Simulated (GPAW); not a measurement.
# Settings that the conductance of a W chain with an O atom bridging one bond needs, part 3 of 4

How do the numerical settings move the conductance of a W chain with an O atom bridging one bond?

GPAW 26.7.0; GPAW LCAO, PAW setups; Landauer transmission from Green's functions with principal layers (ASE), zero bias.

So far, transmission at the Fermi level (one spin): step 2 (base settings) 4.74; step 8 (grid spacing 0.26 Å) 4.86; step 9 (grid spacing 0.22 Å) 4.74; step 10 (grid spacing 0.16 Å) 4.74; step 11 (grid spacing 0.14 Å) 4.74.

### 13. Varying the width of the vacuum box

The images of the wire across the vacuum must not overlap or polarise each other.

This step: GPAW LCAO, PAW setups; Landauer transmission from Green's functions with principal layers (ASE), zero bias (GPAW 26.7.0).

The cell differs from the one that the last finished run ended in (a 9.000 → 5.000 Å, b 9.000 → 5.000 Å).

Contents of run.py:

```python
import json
import numpy as np
from ase import Atoms
from ase.transport.calculators import TransportCalculator
from gpaw import GPAW, FermiDirac
from gpaw.lcao.tools import get_lcao_hamiltonian
from scipy.linalg import eigh

# The junction with lead layers at both ends, along the third cell vector
device = Atoms(
    ['W', 'W', 'W', 'W', 'W', 'W', 'W', 'O', 'W', 'W', 'W', 'W', 'W', 'W', 'W'],
    positions=[
        [2.50000, 2.50000, 1.12500],
        [2.50000, 2.50000, 3.37500],
        [2.50000, 2.50000, 5.62500],
        [2.50000, 2.50000, 7.87500],
        [2.50000, 2.50000, 10.12500],
        [2.50000, 2.50000, 12.37500],
        [2.50000, 2.50000, 14.62500],
        [3.58709, 2.50000, 15.85000],
        [2.50000, 2.50000, 17.07500],
        [2.50000, 2.50000, 19.32500],
        [2.50000, 2.50000, 21.57500],
        [2.50000, 2.50000, 23.82500],
        [2.50000, 2.50000, 26.07500],
        [2.50000, 2.50000, 28.32500],
        [2.50000, 2.50000, 30.57500]],
    cell=[[5.0, 0.0, 0.0], [0.0, 5.0, 0.0], [0.0, 0.0, 31.7]],
    pbc=True)

# One principal layer of the lead: the first 5 atoms of the device
lead = Atoms(
    ['W', 'W', 'W', 'W', 'W'],
    positions=[
        [2.50000, 2.50000, 1.12500],
        [2.50000, 2.50000, 3.37500],
        [2.50000, 2.50000, 5.62500],
        [2.50000, 2.50000, 7.87500],
        [2.50000, 2.50000, 10.12500]],
    cell=[[5.0, 0.0, 0.0], [0.0, 5.0, 0.0], [0.0, 0.0, 11.25]],
    pbc=True)

settings = dict(mode='lcao', basis='dzp', xc='PBE', h=0.18,
                occupations=FermiDirac(0.1), maxiter=250,
                mixer=dict(beta=0.1, nmaxold=8, weight=100.0),
                convergence=dict(density=0.0001))
energies = np.arange(-2, 2 + 1e-9, 0.05)
eta = 0.0001
n1, n2 = 1, 1
# k and -k transmit alike, so half of the mesh across the current serves
mesh = [(i, j) for i in range(n1) for j in range(n2) if (i, j) <= (-i % n1, -j % n2)]
weights = np.array([1 if (i, j) == (-i % n1, -j % n2) else 2 for i, j in mesh]) / (n1 * n2)

# [... helper functions left out ...]
fermi_lead = ground_state(lead, (1, 1, 10), 'lead.txt')
fermi_device = ground_state(device, (1, 1, 3), 'device.txt')
# [... loop over the mesh left out, but for ...]
        # Shift the lead onto the potential of the device's first layer
        shift = ((H[:, 0, 0] - H0[:, 0, 0]) / S0[0, 0]).real.mean()
# [...]
kT = 8.617333e-5 * 77
bias = [0.1, 0.2, 0.5, 1.0, 1.5, 2.0]
# [... integrals and printing left out ...]
```

On the command line:

```console
> OMP_NUM_THREADS=1 OPENBLAS_NUM_THREADS=2 python run.py
```

Output:

```text
basis functions: device 419, principal layer 145
Fermi level: lead 0.7440 eV, device 0.8435 eV; lead shifted by -0.0053 eV
largest coupling past the next layer 7.89e-06 eV, largest misfit of the first layer 0.040 eV
  E-E_F (eV)   T (one spin)  [channel counts left out]
    -2.000    1.8282e+00
    -1.950    1.8676e+00
    -1.900    1.9076e+00
    -1.850    1.9486e+00
    -1.800    1.9906e+00
    -1.750    2.0337e+00
    -1.700    2.0782e+00
    -1.650    2.1239e+00
    -1.600    2.1712e+00
    -1.550    2.2208e+00
    -1.500    2.2710e+00
    -1.450    2.3232e+00
    -1.400    2.3774e+00
    -1.350    2.4339e+00
    -1.300    2.4931e+00
    -1.250    2.5555e+00
[...]
1.650    3.5270e+00
     1.700    3.3652e+00
     1.750    2.9133e+00
     1.800    2.8317e+00
     1.850    2.7347e+00
     1.900    2.6191e+00
     1.950    2.2604e+00
     2.000    2.1387e+00
conductance at 77 K: 4.763 G0 a cell; thermopower -0.08904 uV/K
current from the zero-bias T(E) at 0.1 V: 36.898 uA
current from the zero-bias T(E) at 0.2 V: 73.763 uA
current from the zero-bias T(E) at 0.5 V: 183.61 uA
current from the zero-bias T(E) at 1.0 V: 359.09 uA
current from the zero-bias T(E) at 1.5 V: 517.8 uA
current from the zero-bias T(E) at 2.0 V: 667.07 uA
```

Wall time 7.5 min (2 threads of Intel Xeon Platinum 8559C (Emerald Rapids), shared host); peak memory 1.3 GiB.

This step gave:

```
conductance                                    : 4.763 G₀
largest coupling past the next principal layer : 7.89e-6 eV
largest misfit of the first principal layer    : 0.03955 eV
shift that aligns the lead                     : -0.005293 eV
transmission at the Fermi level (one spin)     : 4.763
```

One spin. Table of transmission, zone mean by energy, zero at the Fermi level:

| energy (eV) | transmission, zone mean |
| --- | --- |
| -2.0000 | 1.83 |
| -1.7500 | 2.03 |
| -1.5000 | 2.27 |
| -1.2500 | 2.56 |
| -1.0000 | 2.83 |
| -0.7500 | 3.39 |
| -0.5000 | 3.86 |
| -0.2500 | 4.60 |
| 0.0000 | 4.76 |
| 0.1500 | 4.78 |
| 0.2500 | 4.77 |
| 0.5000 | 4.70 |
| 0.7500 | 4.58 |
| 1.0000 | 4.42 |
| 1.2500 | 4.20 |
| 1.5000 | 3.85 |
| 1.7500 | 2.91 |
| 2.0000 | 2.14 |

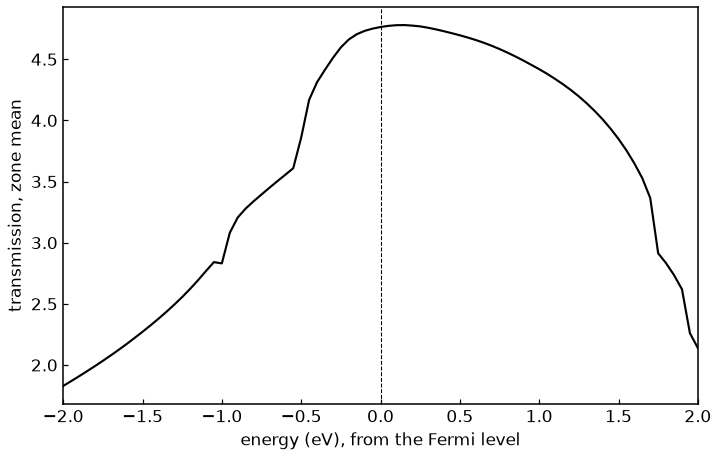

Transmission, zone mean, plotted against energy.

Not self-consistent under bias; the bias window is split evenly. Table of current through one cell, from the zero-bias transmission by bias:

| bias (V) | current through one cell, from the zero-bias transmission (mA) |
| --- | --- |
| 0.100 | 0.0369 |
| 0.200 | 0.0738 |
| 0.500 | 0.184 |
| 1.000 | 0.359 |
| 1.500 | 0.518 |
| 2.000 | 0.667 |

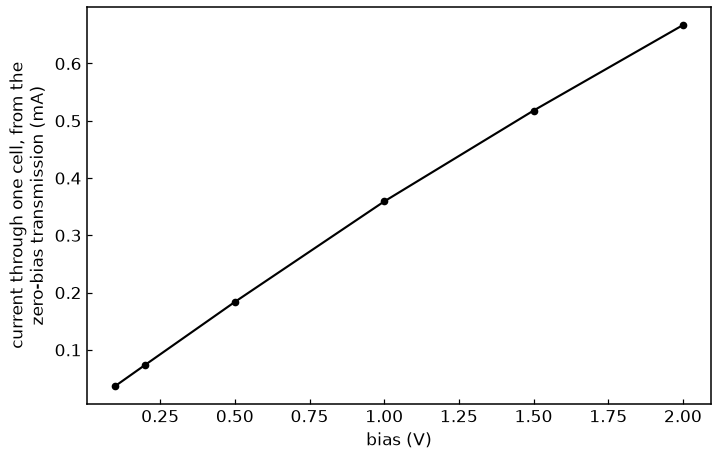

Current through one cell, from the zero-bias transmission against bias.

The conductance, 4.76 G₀, lies 0.4 % above that of the base run.

### 14. Width of the vacuum box, box 6 Å

The cell differs from the one that the last finished run ended in (a 5.000 → 6.000 Å, b 5.000 → 6.000 Å).

Edit run.py of step 13 so:

```diff
@@ -12,18 +12,18 @@
     positions=[
-        [2.50000, 2.50000, 1.12500],
-        [2.50000, 2.50000, 3.37500],
-        [2.50000, 2.50000, 5.62500],
-        [2.50000, 2.50000, 7.87500],
-        [2.50000, 2.50000, 10.12500],
-        [2.50000, 2.50000, 12.37500],
-        [2.50000, 2.50000, 14.62500],
-        [3.58709, 2.50000, 15.85000],
-        [2.50000, 2.50000, 17.07500],
-        [2.50000, 2.50000, 19.32500],
-        [2.50000, 2.50000, 21.57500],
-        [2.50000, 2.50000, 23.82500],
-        [2.50000, 2.50000, 26.07500],
-        [2.50000, 2.50000, 28.32500],
-        [2.50000, 2.50000, 30.57500]],
-    cell=[[5.0, 0.0, 0.0], [0.0, 5.0, 0.0], [0.0, 0.0, 31.7]],
+        [3.00000, 3.00000, 1.12500],
+        [3.00000, 3.00000, 3.37500],
+        [3.00000, 3.00000, 5.62500],
+        [3.00000, 3.00000, 7.87500],
+        [3.00000, 3.00000, 10.12500],
+        [3.00000, 3.00000, 12.37500],
+        [3.00000, 3.00000, 14.62500],
+        [4.08709, 3.00000, 15.85000],
+        [3.00000, 3.00000, 17.07500],
+        [3.00000, 3.00000, 19.32500],
+        [3.00000, 3.00000, 21.57500],
+        [3.00000, 3.00000, 23.82500],
+        [3.00000, 3.00000, 26.07500],
+        [3.00000, 3.00000, 28.32500],
+        [3.00000, 3.00000, 30.57500]],
+    cell=[[6.0, 0.0, 0.0], [0.0, 6.0, 0.0], [0.0, 0.0, 31.7]],
     pbc=True)
@@ -34,8 +34,8 @@
     positions=[
-        [2.50000, 2.50000, 1.12500],
-        [2.50000, 2.50000, 3.37500],
-        [2.50000, 2.50000, 5.62500],
-        [2.50000, 2.50000, 7.87500],
-        [2.50000, 2.50000, 10.12500]],
-    cell=[[5.0, 0.0, 0.0], [0.0, 5.0, 0.0], [0.0, 0.0, 11.25]],
+        [3.00000, 3.00000, 1.12500],
+        [3.00000, 3.00000, 3.37500],
+        [3.00000, 3.00000, 5.62500],
+        [3.00000, 3.00000, 7.87500],
+        [3.00000, 3.00000, 10.12500]],
+    cell=[[6.0, 0.0, 0.0], [0.0, 6.0, 0.0], [0.0, 0.0, 11.25]],
     pbc=True)
```

Output:

```text
basis functions: device 419, principal layer 145
Fermi level: lead -0.6818 eV, device -0.6199 eV; lead shifted by -0.0002 eV
largest coupling past the next layer 7.88e-06 eV, largest misfit of the first layer 0.030 eV
  E-E_F (eV)   T (one spin)  [channel counts left out]
    -2.000    1.7470e+00
    -1.950    1.7921e+00
    -1.900    1.8376e+00
    -1.850    1.8839e+00
    -1.800    1.9314e+00
    -1.750    1.9799e+00
    -1.700    2.0291e+00
    -1.650    2.0789e+00
    -1.600    2.1288e+00
    -1.550    2.1787e+00
    -1.500    2.2283e+00
    -1.450    2.2777e+00
    -1.400    2.3265e+00
    -1.350    2.3755e+00
    -1.300    2.4244e+00
    -1.250    2.4737e+00
[...]
1.650    3.3070e+00
     1.700    3.1378e+00
     1.750    2.9289e+00
     1.800    2.6501e+00
     1.850    2.1051e+00
     1.900    1.8418e+00
     1.950    1.7836e+00
     2.000    1.7434e+00
conductance at 77 K: 4.7228 G0 a cell; thermopower -0.08285 uV/K
current from the zero-bias T(E) at 0.1 V: 36.585 uA
current from the zero-bias T(E) at 0.2 V: 73.135 uA
current from the zero-bias T(E) at 0.5 V: 182.22 uA
current from the zero-bias T(E) at 1.0 V: 359.44 uA
current from the zero-bias T(E) at 1.5 V: 522.2 uA
current from the zero-bias T(E) at 2.0 V: 664.87 uA
```

Wall time 4.3 min (2 threads); peak memory 1.3 GiB.

Numbers from this step:

```yaml
conductance: 4.723 G₀
largest_coupling_past_the_next_principal_layer: 7.88e-6 eV
largest_misfit_of_the_first_principal_layer: 0.03008 eV
shift_that_aligns_the_lead: -1.98e-4 eV
transmission_at_the_fermi_level_one_spin: 4.723
```

One spin. The transmission, zone mean by energy, zero at the Fermi level:

| energy (eV) | transmission, zone mean |
| --- | --- |
| -2.0000 | 1.75 |
| -1.7500 | 1.98 |
| -1.5000 | 2.23 |
| -1.2500 | 2.47 |
| -1.0000 | 2.75 |
| -0.7500 | 3.06 |
| -0.5000 | 4.24 |
| -0.2500 | 4.60 |
| 0.0000 | 4.72 |
| 0.1500 | 4.74 |
| 0.2500 | 4.73 |
| 0.5000 | 4.67 |
| 0.7500 | 4.54 |
| 1.0000 | 4.33 |
| 1.2500 | 4.06 |
| 1.5000 | 3.67 |
| 1.7500 | 2.93 |
| 2.0000 | 1.74 |

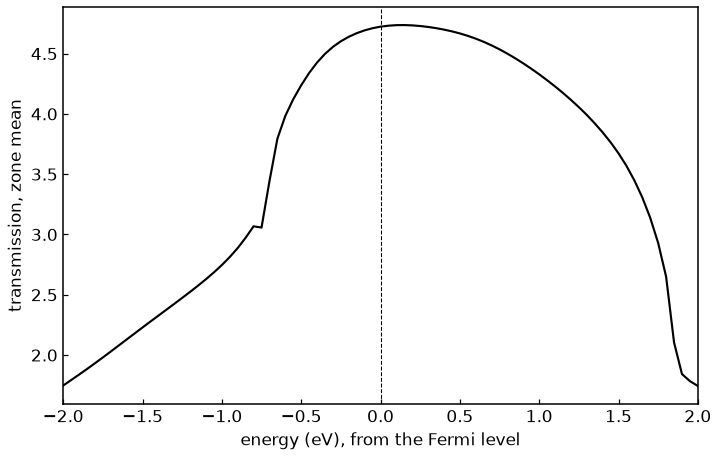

Transmission, zone mean, plotted against energy.

Not self-consistent under bias; the bias window is split evenly. Current through one cell, from the zero-bias transmission against bias:

| bias (V) | current through one cell, from the zero-bias transmission (mA) |
| --- | --- |
| 0.100 | 0.0366 |
| 0.200 | 0.0731 |
| 0.500 | 0.182 |
| 1.000 | 0.359 |
| 1.500 | 0.522 |
| 2.000 | 0.665 |

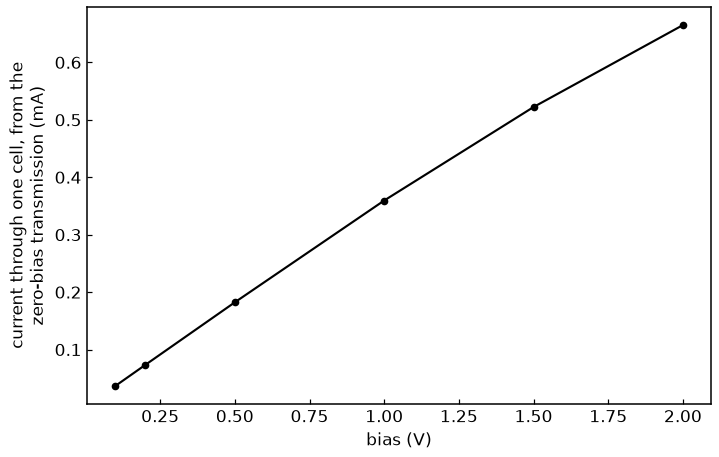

Current through one cell, from the zero-bias transmission against bias.

The conductance, 4.72 G₀, lies 0.4 % below that of the base run.

### 15. Varying the width of the vacuum box, box 7.5 × 7.5 Å

The cell differs from the one that the last finished run ended in (a 6.000 → 7.500 Å, b 6.000 → 7.500 Å).

Edit run.py of step 14 so:

```diff
@@ -12,18 +12,18 @@
     positions=[
-        [3.00000, 3.00000, 1.12500],
-        [3.00000, 3.00000, 3.37500],
-        [3.00000, 3.00000, 5.62500],
-        [3.00000, 3.00000, 7.87500],
-        [3.00000, 3.00000, 10.12500],
-        [3.00000, 3.00000, 12.37500],
-        [3.00000, 3.00000, 14.62500],
-        [4.08709, 3.00000, 15.85000],
-        [3.00000, 3.00000, 17.07500],
-        [3.00000, 3.00000, 19.32500],
-        [3.00000, 3.00000, 21.57500],
-        [3.00000, 3.00000, 23.82500],
-        [3.00000, 3.00000, 26.07500],
-        [3.00000, 3.00000, 28.32500],
-        [3.00000, 3.00000, 30.57500]],
-    cell=[[6.0, 0.0, 0.0], [0.0, 6.0, 0.0], [0.0, 0.0, 31.7]],
+        [3.75000, 3.75000, 1.12500],
+        [3.75000, 3.75000, 3.37500],
+        [3.75000, 3.75000, 5.62500],
+        [3.75000, 3.75000, 7.87500],
+        [3.75000, 3.75000, 10.12500],
+        [3.75000, 3.75000, 12.37500],
+        [3.75000, 3.75000, 14.62500],
+        [4.83709, 3.75000, 15.85000],
+        [3.75000, 3.75000, 17.07500],
+        [3.75000, 3.75000, 19.32500],
+        [3.75000, 3.75000, 21.57500],
+        [3.75000, 3.75000, 23.82500],
+        [3.75000, 3.75000, 26.07500],
+        [3.75000, 3.75000, 28.32500],
+        [3.75000, 3.75000, 30.57500]],
+    cell=[[7.5, 0.0, 0.0], [0.0, 7.5, 0.0], [0.0, 0.0, 31.7]],
     pbc=True)
@@ -34,8 +34,8 @@
     positions=[
-        [3.00000, 3.00000, 1.12500],
-        [3.00000, 3.00000, 3.37500],
-        [3.00000, 3.00000, 5.62500],
-        [3.00000, 3.00000, 7.87500],
-        [3.00000, 3.00000, 10.12500]],
-    cell=[[6.0, 0.0, 0.0], [0.0, 6.0, 0.0], [0.0, 0.0, 11.25]],
+        [3.75000, 3.75000, 1.12500],
+        [3.75000, 3.75000, 3.37500],
+        [3.75000, 3.75000, 5.62500],
+        [3.75000, 3.75000, 7.87500],
+        [3.75000, 3.75000, 10.12500]],
+    cell=[[7.5, 0.0, 0.0], [0.0, 7.5, 0.0], [0.0, 0.0, 11.25]],
     pbc=True)
```

Output:

```text
basis functions: device 419, principal layer 145
Fermi level: lead -1.9405 eV, device -1.9070 eV; lead shifted by 0.0050 eV
largest coupling past the next layer 7.88e-06 eV, largest misfit of the first layer 0.031 eV
  E-E_F (eV)   T (one spin)  [channel counts left out]
    -2.000    1.7423e+00
    -1.950    1.8131e+00
    -1.900    1.8807e+00
[...]
1.950    2.5505e-01
     2.000    1.4667e-01
conductance at 77 K: 4.7316 G0 a cell; thermopower -0.07912 uV/K
current from the zero-bias T(E) at 0.1 V: 36.654 uA
current from the zero-bias T(E) at 0.2 V: 73.275 uA
current from the zero-bias T(E) at 0.5 V: 182.57 uA
current from the zero-bias T(E) at 1.0 V: 360.27 uA
current from the zero-bias T(E) at 1.5 V: 523.55 uA
current from the zero-bias T(E) at 2.0 V: 665.04 uA
```

Run time: 4 min. Hardware: 2 threads; peak memory 1.4 GiB.

One spin. Table of transmission, zone mean by energy, zero at the Fermi level:

| energy (eV) | transmission, zone mean |
| --- | --- |
| -2.0000 | 1.74 |
| -1.7500 | 2.04 |
| -1.5000 | 2.24 |
| -1.2500 | 2.49 |
| -1.0000 | 2.77 |
| -0.7500 | 3.14 |
| -0.5000 | 4.29 |
| -0.2500 | 4.61 |
| 0.0000 | 4.73 |
| 0.1500 | 4.74 |
| 0.2500 | 4.73 |
| 0.5000 | 4.66 |
| 0.7500 | 4.49 |
| 1.0000 | 4.21 |
| 1.2500 | 3.86 |
| 1.5000 | 3.30 |
| 1.7500 | 2.25 |
| 2.0000 | 0.147 |

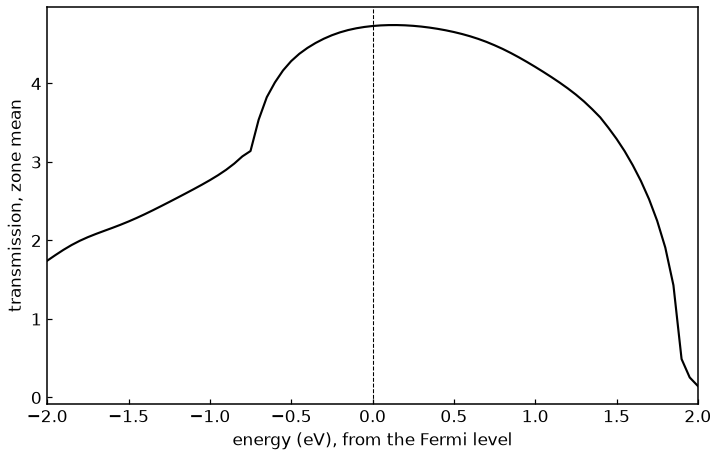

Transmission, zone mean, plotted against energy.

The conductance, 4.73 G₀, lies 0.2 % below that of the base run.

### 16. Varying the width of the vacuum box, box 11 × 11 Å

The cell differs from the one that the last finished run ended in (a 7.500 → 11.000 Å, b 7.500 → 11.000 Å).

Edit run.py of step 15 so:

```diff
@@ -12,18 +12,18 @@
     positions=[
-        [3.75000, 3.75000, 1.12500],
-        [3.75000, 3.75000, 3.37500],
-        [3.75000, 3.75000, 5.62500],
-        [3.75000, 3.75000, 7.87500],
-        [3.75000, 3.75000, 10.12500],
-        [3.75000, 3.75000, 12.37500],
-        [3.75000, 3.75000, 14.62500],
-        [4.83709, 3.75000, 15.85000],
-        [3.75000, 3.75000, 17.07500],
-        [3.75000, 3.75000, 19.32500],
-        [3.75000, 3.75000, 21.57500],
-        [3.75000, 3.75000, 23.82500],
-        [3.75000, 3.75000, 26.07500],
-        [3.75000, 3.75000, 28.32500],
-        [3.75000, 3.75000, 30.57500]],
-    cell=[[7.5, 0.0, 0.0], [0.0, 7.5, 0.0], [0.0, 0.0, 31.7]],
+        [5.50000, 5.50000, 1.12500],
+        [5.50000, 5.50000, 3.37500],
+        [5.50000, 5.50000, 5.62500],
+        [5.50000, 5.50000, 7.87500],
+        [5.50000, 5.50000, 10.12500],
+        [5.50000, 5.50000, 12.37500],
+        [5.50000, 5.50000, 14.62500],
+        [6.58709, 5.50000, 15.85000],
+        [5.50000, 5.50000, 17.07500],
+        [5.50000, 5.50000, 19.32500],
+        [5.50000, 5.50000, 21.57500],
+        [5.50000, 5.50000, 23.82500],
+        [5.50000, 5.50000, 26.07500],
+        [5.50000, 5.50000, 28.32500],
+        [5.50000, 5.50000, 30.57500]],
+    cell=[[11.0, 0.0, 0.0], [0.0, 11.0, 0.0], [0.0, 0.0, 31.7]],
     pbc=True)
@@ -34,8 +34,8 @@
     positions=[
-        [3.75000, 3.75000, 1.12500],
-        [3.75000, 3.75000, 3.37500],
-        [3.75000, 3.75000, 5.62500],
-        [3.75000, 3.75000, 7.87500],
-        [3.75000, 3.75000, 10.12500]],
-    cell=[[7.5, 0.0, 0.0], [0.0, 7.5, 0.0], [0.0, 0.0, 11.25]],
+        [5.50000, 5.50000, 1.12500],
+        [5.50000, 5.50000, 3.37500],
+        [5.50000, 5.50000, 5.62500],
+        [5.50000, 5.50000, 7.87500],
+        [5.50000, 5.50000, 10.12500]],
+    cell=[[11.0, 0.0, 0.0], [0.0, 11.0, 0.0], [0.0, 0.0, 11.25]],
     pbc=True)
```

Output:

```text
basis functions: device 419, principal layer 145
Fermi level: lead -3.2268 eV, device -3.2161 eV; lead shifted by 0.0065 eV
largest coupling past the next layer 7.88e-06 eV, largest misfit of the first layer 0.032 eV
  E-E_F (eV)   T (one spin)  [channel counts left out]
    -2.000    1.6628e+00
    -1.950    1.7389e+00
    -1.900    1.8094e+00
[...]
1.950    5.6701e-01
     2.000    5.0996e-01
conductance at 77 K: 4.7391 G0 a cell; thermopower -0.08095 uV/K
current from the zero-bias T(E) at 0.1 V: 36.712 uA
current from the zero-bias T(E) at 0.2 V: 73.386 uA
current from the zero-bias T(E) at 0.5 V: 182.77 uA
current from the zero-bias T(E) at 1.0 V: 360.23 uA
current from the zero-bias T(E) at 1.5 V: 522.9 uA
current from the zero-bias T(E) at 2.0 V: 663.22 uA
```

It took 3.9 min on 2 threads; peak memory 2.2 GiB.

One spin. Transmission, zone mean against energy, zero at the Fermi level:

| energy (eV) | transmission, zone mean |
| --- | --- |
| -2.0000 | 1.66 |
| -1.7500 | 1.98 |
| -1.5000 | 2.22 |
| -1.2500 | 2.49 |
| -1.0000 | 2.76 |
| -0.7500 | 3.13 |
| -0.5000 | 4.28 |
| -0.2500 | 4.61 |
| 0.0000 | 4.74 |
| 0.1000 | 4.75 |
| 0.2500 | 4.74 |
| 0.5000 | 4.64 |
| 0.7500 | 4.45 |
| 1.0000 | 4.15 |
| 1.2500 | 3.75 |
| 1.5000 | 2.91 |
| 1.7500 | 1.03 |
| 2.0000 | 0.510 |

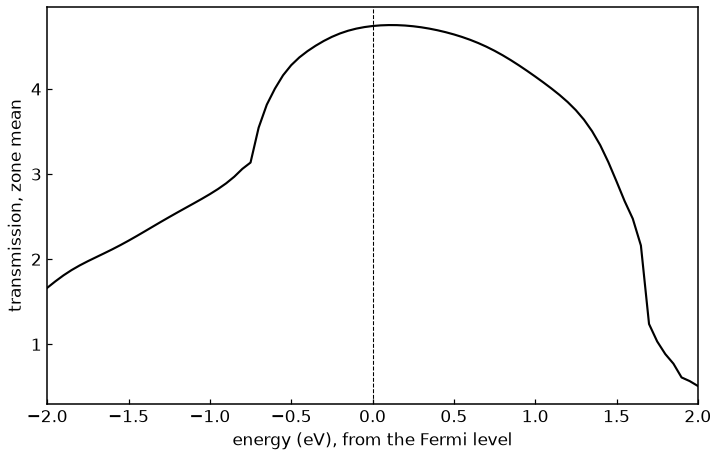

Transmission, zone mean against energy.

The conductance equals that of the base run to 0.2 %.

(Part 3 of 4 ends here.)

[Logs are printed without paths, hosts, clocks, repeated set-up lines and the standing remarks that a program may print on its own settings, such as how far it seeks lower states.]

[Hosts, paths, dates, database ids (printed as entryN), source tags and the programs' standing remarks are cut or masked in the printed files.]
